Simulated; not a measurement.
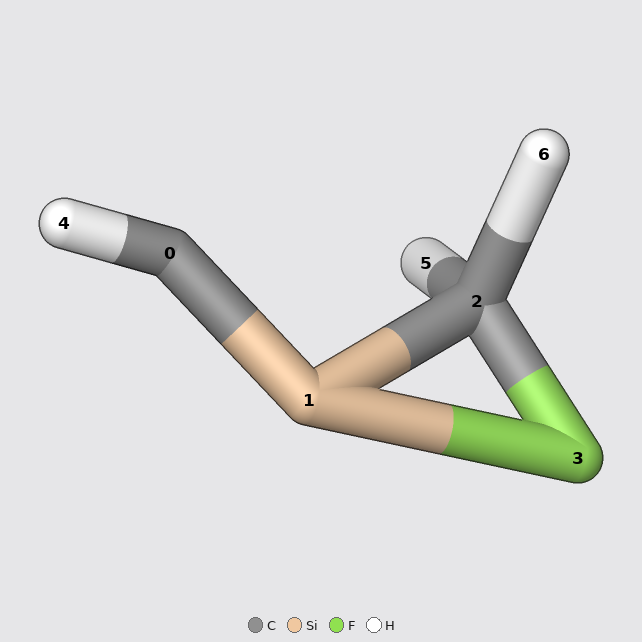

The structure as it stands in the input. Atoms are numbered from 0, in the order of the input.

The calculation was set up as follows.

```yaml
crystal:
  periodic: [false, false, false]
  atoms:
    - {symbol: C, position_ang: [-1.241365, 0.186144, -0.644132]}
    - {symbol: Si, position_ang: [-0.743246, -0.266023, 0.500980]}
    - {symbol: C, position_ang: [0.741490, -0.065122, 0.276339]}
    - {symbol: F, position_ang: [0.937638, -0.524913, 1.397278]}
    - {symbol: H, position_ang: [-1.879565, 0.307694, -1.036701]}
    - {symbol: H, position_ang: [1.155144, -0.705249, -0.621922]}
    - {symbol: H, position_ang: [1.029903, 1.067469, 0.128158]}
basis:
  gaussian: {orbitals: def2-SVP}
hamiltonian: {xc: pbe, dispersion: d4}
relax: {f_tol: 0.03, max_steps: 250}
```

It was started with:

```sh
dft run in.yaml --threads 2 --pin off --events-out ev --progress --plain --max-ram 4352MiB
```

Result (its end):

```
mean field -12697.39830028 eV, -466.6207809296 hartree, gradient 1.7e-5 eV, S^2 0.000000; 1 other end points of the search recorded, 0 dependent functions left out
the calculation of the forces begins
reference -12697.39832878 eV, -466.6207819769 hartree; 19, 19 occupied and 56, 56 virtual orbitals, 834 factors
Total energy: -12697.52190886 eV, -466.6253234612 hartree
Atom 0 at    -1.790664     0.276924    -0.923131 Å, force    -0.026175    -0.013294    -0.007887 eV/Å
Atom 1 at    -0.877804    -0.230935     0.365517 Å, force    -0.011179    -0.000738     0.000681 eV/Å
Atom 2 at     1.057891    -0.119206     0.450527 Å, force     0.012655     0.007915     0.001078 eV/Å
Atom 3 at     1.549156    -0.580987     1.650819 Å, force    -0.013661     0.008022    -0.026352 eV/Å
Atom 4 at    -2.739315     0.427502    -1.454601 Å, force     0.028946     0.005984     0.013906 eV/Å
Atom 5 at     1.464958    -0.720710    -0.391723 Å, force     0.003593    -0.009775     0.007119 eV/Å
Atom 6 at     1.335777     0.947411     0.302592 Å, force     0.005821     0.001885     0.011454 eV/Å
Dipole moment:     0.174054     0.051471    -0.111117 e Å
```

Run time: the calculation behind this (7 atoms in its input) needed 12 s of wall time on 2 threads of Arm Neoverse V1. The host was shared, so the time is rough. The program was a development build.
